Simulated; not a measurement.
**Run report: Si2NH6Cl (charge +1), geometry relaxation**

The run: geometry relaxation of Si2NH6Cl, charge +1, multiplicity 2. Method and program: wB97X-V/def2-SVP, UKS.

The geometry comes from this level: PBE0-D4/def2-TZVP. Figures and captions count atoms from 1; the log counts them from 0 in places.

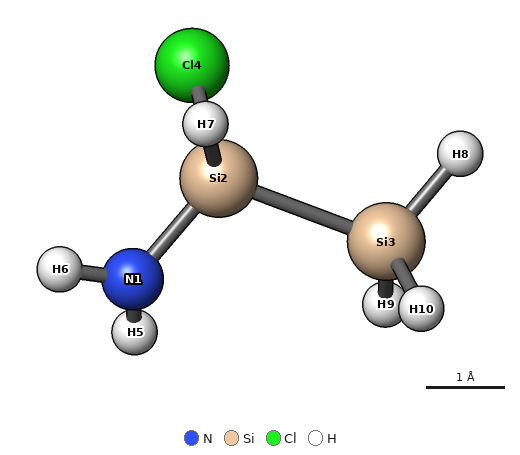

Fig. 1: The structure as given in the input (ball-and-stick view, seen at a tilt; atoms are numbered from 1 in the order of the input). Bond lengths as drawn: Cl–Si 2.08 Å, H–N 1.01 Å, H–Si 1.48 to 1.49 Å, N–Si 1.71 Å and Si–Si 2.34 Å.

## Key numbers

- outcome: converged
- total energy: −1096.739083 hartree
- basis functions: 98
- largest force: 0.004 eV/Å
- ⟨S²⟩: 0.757
- SCF solution under orbital rotations: stable
- hardware: 1 thread of AMD EPYC (Zen 5), 176 GiB of memory available, shared host
- wall time: 2.3 min
- peak memory: 0.49 GiB

## The input
```yaml
crystal:
  periodic: [false, false, false]
  atoms:
    - {symbol: N, position_ang: [-0.500400, 1.640400, -0.476600]}
    - {symbol: Si, position_ang: [-0.088700, 0.024400, -0.834700]}
    - {symbol: Si, position_ang: [0.678000, -1.030800, 1.103600]}
    - {symbol: Cl, position_ang: [-1.669600, -1.135800, -1.538400]}
    - {symbol: H, position_ang: [-1.066800, 1.857300, 0.327900]}
    - {symbol: H, position_ang: [-0.657600, 2.302300, -1.220500]}
    - {symbol: H, position_ang: [0.889100, 0.060000, -1.948200]}
    - {symbol: H, position_ang: [0.872200, -2.482600, 0.855100]}
    - {symbol: H, position_ang: [-0.336100, -0.853800, 2.179500]}
    - {symbol: H, position_ang: [1.962900, -0.432600, 1.555400]}
basis:
  gaussian:
    orbitals: def2-SVP
total_charge: 1
magnetization:
  spin_polarized: true
  initial_magnetization: 1
hamiltonian:
  xc: {name: wB97X-V}
relax: {}
```

Run as:
```bash
dft run input.yaml --threads 1 --pin off --max-ram 3480MiB --events-out events.jsonl --progress --plain --runs-dir runs
```

## The program's output
```
The last accepted step is kept in runs//last_step.txt (removed where the run ends without a failure and the disk answers)
Functional definition: wB97X-V
  name "wB97X-V"
  parameter omega = 0.3/bohr
  parameter cx = 0.167
  parameter cx1 = 0.603
  parameter cx2 = 1.194
  parameter css0 = 0.556
  parameter css1 = -0.257
  parameter cos0 = 1.219
  parameter cos1 = -1.850
  parameter b = 6.0
  parameter c = 0.01
  exchange = spin_sum(e_x_unif_sr(omega)*poly(b97_u_x, 1 - cx, cx1, cx2)) + cx*exact_x_sr(omega) + exact_x_lr(omega)
  correlation = spin_sum(e_c_pw_same_spin*poly(b97_u_same, css0, css1))
      + integral(e_c_pw_opposite_spin*poly(b97_u_opposite, cos0, cos1)) + vv10(b, c)
1008 factors; integrals over basis functions are off by at most 2.9e-4 eV
381 factors; integrals over basis functions are off by at most 4.0e-7 eV
mean field evaluation 1: about -29836.0930 eV, gradient 3.9e1 eV
mean field evaluation 2: about -29829.8761 eV, gradient 5.1e1 eV
mean field evaluation 4: about -29842.6138 eV, gradient 2.3e0 eV
mean field evaluation 8: about -29842.6715 eV, gradient 2.8e-1 eV
mean field evaluation 16: about -29842.6860 eV, gradient 2.5e-2 eV
mean field evaluation 32: about -29842.6861 eV, gradient 4.1e-5 eV
mean field -29842.68608668 eV, -1096.6984855864 hartree, gradient 1.1e-6 eV, S^2 0.761520; 4 other end points of the search recorded, 0 dependent functions left out
the calculation of the forces begins
reference -29842.68608494 eV, -1096.6984855224 hartree; 29, 28 occupied and 69, 70 virtual orbitals, 1008 factors
relax step   1: F+E_penalty+E_count = -29842.68608668 eV  Δ(F+E_penalty+E_count) = +0.000e0 eV  max|allowed force component| = 2.384e0 eV/Å  Δτ_max = 0.0000 Å  (148 SCF iters, accepted)
these checks for a lower state are left out or cut short: starts, cluster_reference, orbital_swaps, neighbouring_geometries, increment
1008 factors; integrals over basis functions are off by at most 3.1e-4 eV
381 factors; integrals over basis functions are off by at most 4.2e-7 eV
mean field -29843.27393790 eV, -1096.7200887201 hartree, gradient 2.2e-5 eV, S^2 0.759369; 0 other end points of the search recorded, 0 dependent functions left out
[... from here on the field's lines of each further geometry are left out, up to the last ...]
relax step   2: F+E_penalty+E_count = -29843.27393790 eV  Δ(F+E_penalty+E_count) = -5.879e-1 eV  max|allowed force component| = 1.258e0 eV/Å  Δτ_max = 0.1946 Å  (50 SCF iters, accepted)
relax step   3: F+E_penalty+E_count = -29843.52568840 eV  Δ(F+E_penalty+E_count) = -2.518e-1 eV  max|allowed force component| = 1.245e0 eV/Å  Δτ_max = 0.1949 Å  (42 SCF iters, accepted)
relax step   4: F+E_penalty+E_count = -29843.66218820 eV  Δ(F+E_penalty+E_count) = -1.365e-1 eV  max|allowed force component| = 7.944e-1 eV/Å  Δτ_max = 0.2000 Å  (38 SCF iters, accepted)
relax step   5: F+E_penalty+E_count = -29843.74658374 eV  Δ(F+E_penalty+E_count) = -8.440e-2 eV  max|allowed force component| = 2.492e-1 eV/Å  Δτ_max = 0.2000 Å  (36 SCF iters, accepted)
relax step   6: F+E_penalty+E_count = -29843.77836439 eV  Δ(F+E_penalty+E_count) = -3.178e-2 eV  max|allowed force component| = 2.200e-1 eV/Å  Δτ_max = 0.2000 Å  (37 SCF iters, accepted)
relax step   7: F+E_penalty+E_count = -29843.78781905 eV  Δ(F+E_penalty+E_count) = -9.455e-3 eV  max|allowed force component| = 7.421e-2 eV/Å  Δτ_max = 0.1066 Å  (35 SCF iters, accepted)
relax step   8: F+E_penalty+E_count = -29843.78947666 eV  Δ(F+E_penalty+E_count) = -1.658e-3 eV  max|allowed force component| = 1.215e-1 eV/Å  Δτ_max = 0.0726 Å  (33 SCF iters, accepted)
relax step   9: F+E_penalty+E_count = -29843.79065531 eV  Δ(F+E_penalty+E_count) = -1.179e-3 eV  max|allowed force component| = 5.509e-2 eV/Å  Δτ_max = 0.0214 Å  (34 SCF iters, accepted)
relax step  10: F+E_penalty+E_count = -29843.79078464 eV  Δ(F+E_penalty+E_count) = -1.293e-4 eV  max|allowed force component| = 1.434e-2 eV/Å  Δτ_max = 0.0097 Å  (33 SCF iters, accepted)
the calculation of the forces begins
reference -29843.79081200 eV, -1096.7390834931 hartree; 29, 28 occupied and 69, 70 virtual orbitals, 1008 factors
relax step  11: F+E_penalty+E_count = -29843.79081369 eV  Δ(F+E_penalty+E_count) = -2.905e-5 eV  max|allowed force component| = 2.858e-3 eV/Å  Δτ_max = 0.0047 Å  (31 SCF iters, accepted)
1008 factors; integrals over basis functions are off by at most 7.4e-4 eV
381 factors; integrals over basis functions are off by at most 3.9e-7 eV
mean field evaluation 128: about -29843.7907 eV, gradient 4.2e-2 eV
```

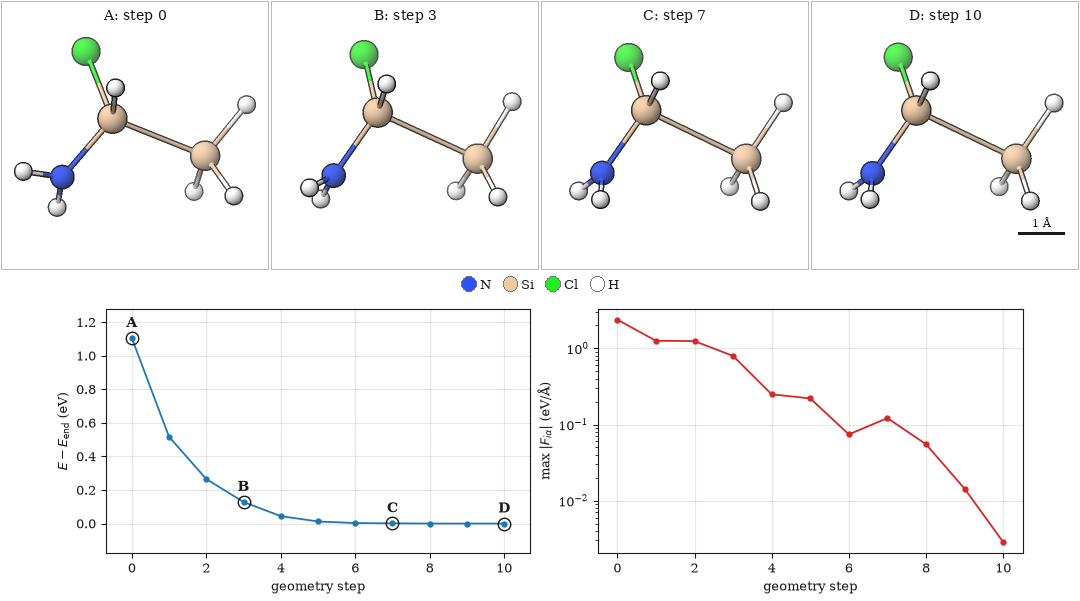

Fig. 2: Frames of the relaxation (ball-and-stick view, seen at a tilt) above the curves, on which the letters mark them (the first geometry is step 0 here and step 1 in the log).

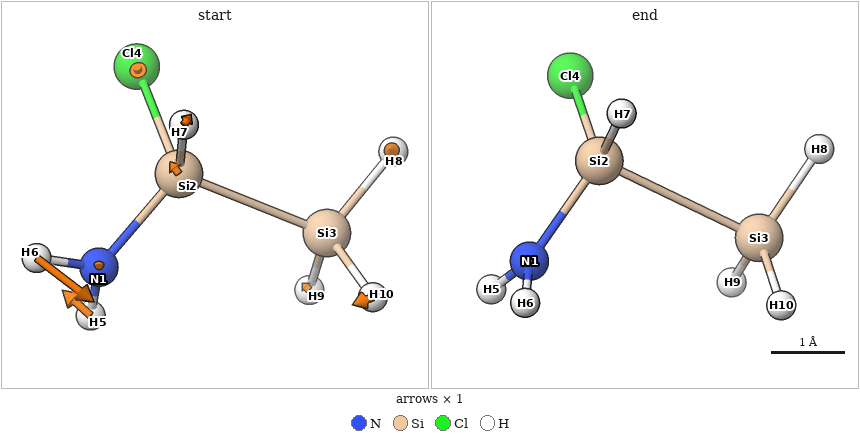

Fig. 3: Before (left) and after (right) the relaxation, at one scale (ball-and-stick view, seen at a tilt). The orange arrows give the displacements, at true length. The atom that moves furthest after the best rigid fit is H6 (1.05 Å). Largest moves by element: H 1.05 Å, Cl 0.31 Å, Si 0.23 Å, N 0.12 Å. Among the contacts that change: Si2–Si3 2.336 → 2.554 Å, Si2–Cl4 2.083 → 2.012 Å, N1–H5 1.008 → 1.021 Å, N1–Si2 1.706 → 1.693 Å. Among the angles that change: Cl4–Si2–H7 105.1° → 118.0°, Si2–Si3–H8 110.2° → 98.8°, Si3–Si2–H7 114.7° → 104.4°. The energy falls by 1.105 eV in 10 geometry steps. The largest force component goes from 2.4 to 0.0029 eV/Å. (Atoms are counted from 1 in the order of the input.)

```
mean field -29843.79081369 eV, -1096.7390835550 hartree, gradient 1.8e-5 eV, S^2 0.757007; 1 other end points of the search recorded, 0 dependent functions left out
the calculation of the forces begins
reference -29843.79081200 eV, -1096.7390834931 hartree; 29, 28 occupied and 69, 70 virtual orbitals, 1008 factors
Total energy: -29843.79081200 eV, -1096.7390834931 hartree
Atom 0 at    -0.585654     1.540908    -0.490613 Å, force    -0.001177    -0.001540     0.000906 eV/Å
Atom 1 at    -0.235291    -0.033256    -1.005712 Å, force    -0.001320    -0.002858    -0.002204 eV/Å
Atom 2 at     0.735335    -0.991329     1.153121 Å, force    -0.000759     0.000563    -0.000443 eV/Å
Atom 3 at    -1.849688    -1.206351    -1.264490 Å, force     0.002198     0.002468     0.000000 eV/Å
Atom 4 at    -1.469601     1.814452    -0.057903 Å, force     0.000999    -0.001284    -0.000279 eV/Å
Atom 5 at     0.095544     2.301633    -0.516111 Å, force     0.001016     0.001251     0.000473 eV/Å
Atom 6 at     0.865888    -0.143744    -1.985790 Å, force    -0.001564     0.000684     0.000317 eV/Å
Atom 7 at     1.048458    -2.359739     0.673667 Å, force     0.000118    -0.000071     0.000671 eV/Å
Atom 8 at    -0.417150    -0.861870     2.072667 Å, force     0.000260     0.000546     0.000188 eV/Å
Atom 9 at     1.895158    -0.111904     1.424264 Å, force     0.000229     0.000241     0.000370 eV/Å
Dipole moment:     0.527539     0.570456     0.352892 e Å
```

## Trajectory as extended XYZ (Å, eV, eV/Å), 11 frames, from step=1 to step=11
```
10
Properties=species:S:1:pos:R:3:forces:R:3 step=1 energy=-29842.68609
N    -0.5004    1.6404   -0.4766   -0.6255  -0.7883   0.4378
Si   -0.0887    0.0244   -0.8347   -0.3629  -0.0453  -2.3836
Si    0.6780   -1.0308    1.1036    0.8595  -1.0528   2.1769
Cl   -1.6696   -1.1358   -1.5384    0.3632   0.2659   0.7693
H    -1.0668    1.8573    0.3279   -0.5360   0.2521   0.5337
H    -0.6576    2.3023   -1.2205    0.6250   0.9162  -0.4394
H     0.8891    0.0600   -1.9482    0.1562  -0.1846   0.1417
H     0.8722   -2.4826    0.8551   -0.1502   0.0762  -0.5203
H    -0.3361   -0.8538    2.1795   -0.2926   0.2671  -0.3285
H     1.9629   -0.4326    1.5554   -0.0367   0.2935  -0.3878
10
Properties=species:S:1:pos:R:3:forces:R:3 step=2 energy=-29843.27394
N    -0.5779    1.5939   -0.4676    0.1412   0.4526  -1.0184
Si   -0.0847    0.0055   -0.8967   -0.8604   0.5220  -1.0561
Si    0.7100   -1.0605    1.1744    0.2937  -0.3272   0.8833
Cl   -1.6859   -1.1681   -1.4333    0.4132  -0.0003   0.4724
H    -1.1771    1.8162    0.3251   -0.2456   0.0591  -0.0456
H    -0.4930    2.3892   -1.1636    0.3218  -0.8770   1.2583
H     0.9402    0.0343   -1.9614    0.0911  -0.0977   0.0860
H     0.8535   -2.4900    0.7738   -0.0624   0.2089  -0.1467
H    -0.3923   -0.8004    2.1492    0.0631   0.0486  -0.2699
H     1.9902   -0.3714    1.5032   -0.1556   0.0111  -0.1633
10
Properties=species:S:1:pos:R:3:forces:R:3 step=3 energy=-29843.52569
N    -0.6073    1.5799   -0.4725    0.6132   0.6183  -1.0681
Si   -0.1366    0.0101   -0.9732   -0.4938   0.7413  -0.1048
Si    0.7208   -1.0577    1.1994    0.0762  -0.0855   0.1693
Cl   -1.6844   -1.2404   -1.3636    0.1591  -0.1149   0.2055
H    -1.2531    1.7925    0.2903   -0.0929  -0.0017  -0.2174
H    -0.3391    2.4325   -1.0521   -0.1737  -1.2450   1.2089
H     0.9485    0.0207   -1.9771   -0.0254  -0.0670   0.0370
H     0.8488   -2.4677    0.7420   -0.0181   0.1253  -0.0313
H    -0.4063   -0.7767    2.1274    0.0436   0.0180  -0.1277
H     1.9918   -0.3444    1.4825   -0.0883   0.0113  -0.0714
10
Properties=species:S:1:pos:R:3:forces:R:3 step=4 energy=-29843.66219
N    -0.5684    1.5577   -0.4364    0.1828   0.5306  -0.6119
Si   -0.1580    0.0082   -0.9923   -0.2051   0.2160  -0.1194
Si    0.7159   -1.0284    1.1822    0.0608  -0.0521   0.0580
Cl   -1.6893   -1.2751   -1.3146    0.0522  -0.0071   0.1379
H    -1.3297    1.7433    0.2238    0.1048   0.0564  -0.2034
H    -0.1999    2.4167   -0.9093   -0.2186  -0.7944   0.7561
H     0.9101   -0.0068   -2.0112    0.0210  -0.0094   0.0408
H     0.8628   -2.4324    0.7231    0.0017   0.0450   0.0065
H    -0.4295   -0.7448    2.0807    0.0225  -0.0048  -0.0470
H     1.9691   -0.2895    1.4572   -0.0221   0.0197  -0.0176
10
Properties=species:S:1:pos:R:3:forces:R:3 step=5 energy=-29843.74658
N    -0.5705    1.5612   -0.4531   -0.1410   0.0974  -0.2269
Si   -0.1931    0.0078   -1.0042    0.0150  -0.0163  -0.0134
Si    0.7244   -1.0211    1.1733    0.0140   0.0127  -0.0084
Cl   -1.7296   -1.2802   -1.2599    0.0195   0.0968   0.0683
H    -1.4119    1.7710    0.0908    0.1127   0.0371  -0.0655
H    -0.0668    2.4030   -0.7607   -0.0447  -0.2492   0.2481
H     0.8859   -0.0491   -2.0117    0.0027   0.0054   0.0389
H     0.9213   -2.4104    0.6952    0.0104  -0.0001   0.0019
H    -0.4268   -0.7928    2.0785    0.0192  -0.0019  -0.0334
H     1.9500   -0.2405    1.4549   -0.0078   0.0181  -0.0097
10
Properties=species:S:1:pos:R:3:forces:R:3 step=6 energy=-29843.77836
N    -0.5874    1.5412   -0.4583   -0.0746   0.2200  -0.1383
Si   -0.2085   -0.0100   -1.0090   -0.0071  -0.1280   0.0453
Si    0.7379   -1.0003    1.1575   -0.0315   0.0139  -0.0353
Cl   -1.7680   -1.2704   -1.2410    0.0313   0.1107   0.0053
H    -1.4773    1.7861   -0.0167    0.1025  -0.0170   0.0012
H     0.0281    2.3512   -0.5924   -0.0942  -0.1826   0.0917
H     0.8788   -0.0823   -2.0047    0.0228   0.0056  -0.0080
H     0.9461   -2.3884    0.6808    0.0271  -0.0138   0.0208
H    -0.4197   -0.7756    2.0525    0.0186  -0.0210   0.0191
H     1.9530   -0.2028    1.4345    0.0048   0.0121  -0.0019
10
Properties=species:S:1:pos:R:3:forces:R:3 step=7 energy=-29843.78782
N    -0.5925    1.5561   -0.4974    0.0304  -0.0160  -0.0048
Si   -0.2251   -0.0192   -0.9943    0.0023   0.0742  -0.0295
Si    0.7435   -1.0131    1.1500    0.0033   0.0240   0.0505
Cl   -1.8280   -1.2111   -1.2218   -0.0645  -0.0571  -0.0161
H    -1.4729    1.8243   -0.0540    0.0143  -0.0091  -0.0035
H     0.0709    2.3304   -0.5634   -0.0070  -0.0156   0.0219
H     0.8618   -0.1217   -1.9894    0.0240  -0.0083  -0.0063
H     1.0522   -2.3884    0.6903   -0.0088   0.0084  -0.0294
H    -0.4322   -0.8634    2.0363    0.0047  -0.0075   0.0229
H     1.9054   -0.1450    1.4469    0.0014   0.0070  -0.0056
10
Properties=species:S:1:pos:R:3:forces:R:3 step=8 energy=-29843.78948
N    -0.5874    1.5424   -0.5016    0.0976   0.1215   0.0342
Si   -0.2370   -0.0318   -1.0127    0.0051  -0.0484   0.0519
Si    0.7325   -0.9882    1.1539   -0.0135   0.0104  -0.0056
Cl   -1.8493   -1.2146   -1.2474    0.0229   0.0256  -0.0248
H    -1.4674    1.8174   -0.0620   -0.0076  -0.0014  -0.0080
H     0.1052    2.2972   -0.5088   -0.1001  -0.0879  -0.0205
H     0.8677   -0.1437   -1.9888   -0.0214  -0.0093  -0.0064
H     1.0464   -2.3503    0.6562    0.0059   0.0007   0.0156
H    -0.4186   -0.8712    2.0795    0.0191  -0.0005  -0.0290
H     1.8908   -0.1085    1.4348   -0.0080  -0.0107  -0.0075
10
Properties=species:S:1:pos:R:3:forces:R:3 step=9 energy=-29843.79066
N    -0.5868    1.5438   -0.4942    0.0434   0.0551   0.0044
Si   -0.2345   -0.0304   -1.0048   -0.0074  -0.0277  -0.0013
Si    0.7365   -0.9939    1.1552   -0.0087   0.0077  -0.0058
Cl   -1.8463   -1.2100   -1.2542    0.0053   0.0068  -0.0007
H    -1.4685    1.8189   -0.0583   -0.0035  -0.0033   0.0010
H     0.0949    2.3054   -0.5257   -0.0379  -0.0363   0.0031
H     0.8626   -0.1409   -1.9893    0.0027  -0.0008   0.0037
H     1.0500   -2.3599    0.6688    0.0010   0.0019   0.0039
H    -0.4208   -0.8681    2.0702    0.0103  -0.0004  -0.0059
H     1.8957   -0.1160    1.4353   -0.0052  -0.0029  -0.0024
10
Properties=species:S:1:pos:R:3:forces:R:3 step=10 energy=-29843.79079
N    -0.5854    1.5422   -0.4911    0.0008  -0.0057  -0.0029
Si   -0.2359   -0.0327   -1.0048    0.0143   0.0060  -0.0049
Si    0.7359   -0.9920    1.1527   -0.0049  -0.0031   0.0040
Cl   -1.8497   -1.2062   -1.2623   -0.0052  -0.0011  -0.0006
H    -1.4689    1.8152   -0.0575   -0.0045   0.0019   0.0020
H     0.0943    2.3042   -0.5198    0.0013  -0.0048   0.0011
H     0.8661   -0.1451   -1.9839   -0.0059   0.0024   0.0008
H     1.0497   -2.3599    0.6726    0.0011   0.0001  -0.0011
H    -0.4180   -0.8645    2.0709    0.0006   0.0018   0.0016
H     1.8948   -0.1125    1.4263    0.0024   0.0025  -0.0001
10
Properties=species:S:1:pos:R:3:forces:R:3 step=11 energy=-29843.79081
N    -0.5857    1.5409   -0.4906   -0.0012  -0.0015   0.0009
Si   -0.2353   -0.0333   -1.0057   -0.0013  -0.0029  -0.0022
Si    0.7353   -0.9913    1.1531   -0.0008   0.0006  -0.0004
Cl   -1.8497   -1.2064   -1.2645    0.0022   0.0025   0.0000
H    -1.4696    1.8145   -0.0579    0.0010  -0.0013  -0.0003
H     0.0955    2.3016   -0.5161    0.0010   0.0013   0.0005
H     0.8659   -0.1437   -1.9858   -0.0016   0.0007   0.0003
H     1.0485   -2.3597    0.6737    0.0001  -0.0001   0.0007
H    -0.4172   -0.8619    2.0727    0.0003   0.0005   0.0002
H     1.8952   -0.1119    1.4243    0.0002   0.0002   0.0004
```
